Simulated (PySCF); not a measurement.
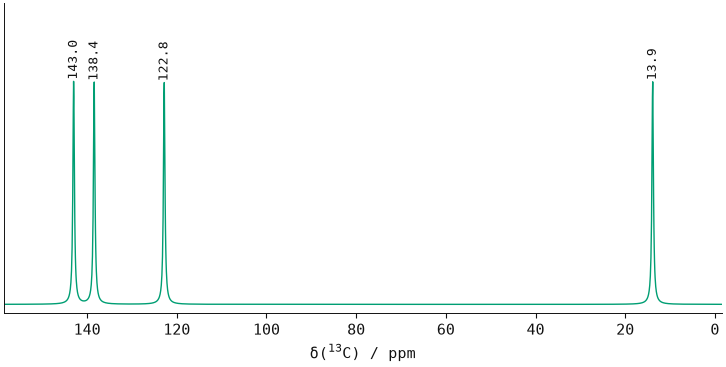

GIAO shifts, PBE0/pcSseg-1 in PySCF, at a GFN2-xTB geometry (no frequency check), against TMS for ¹³C computed at the same level. Gas phase, fully decoupled, line heights follow the number of nuclei, widths are arbitrary (no quadrupolar broadening); values of one conformer, averaged over nuclei that symmetry, rotation about single bonds or inversion at nitrogen exchange, these motions taken as fast; other conformers aren't averaged in.

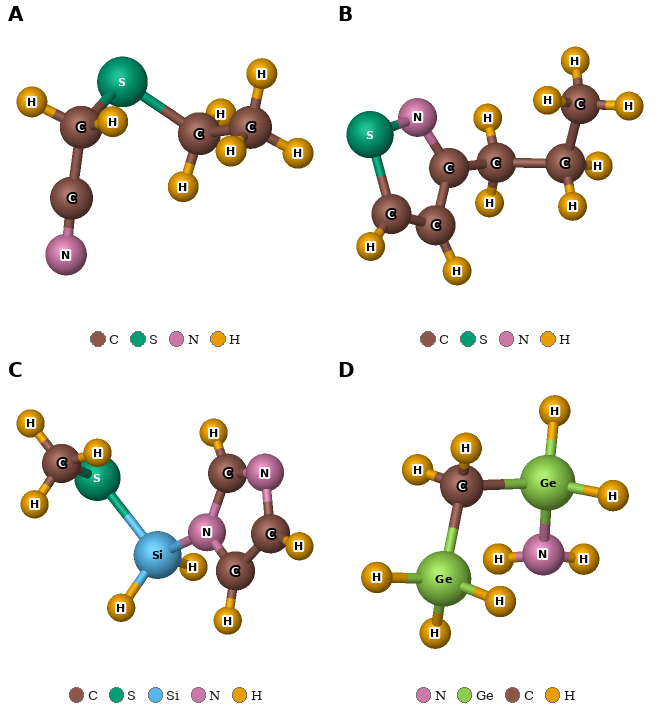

### Which molecule was computed? Choose among the lettered structures.

Structure C, C₄H₈N₂SSi, SMILES CS[SiH2]n1ccnc1. Its ¹³C signals: 143.0 (1 C), 138.4 (1 C), 122.8 (1 C), 13.9 (1 C) ppm.

Caveats: the tight-binding geometry is rougher than a DFT one and adds to the error.

Cost: 4 timed runs behind this (PBE0/pcSseg-1 NMR shielding; inputs of 13 to 17 atoms) needed 17 to 31 s of wall time each, on one thread of various Arm Neoverse and Intel Xeon processors. The hosts were shared, so the times are rough.
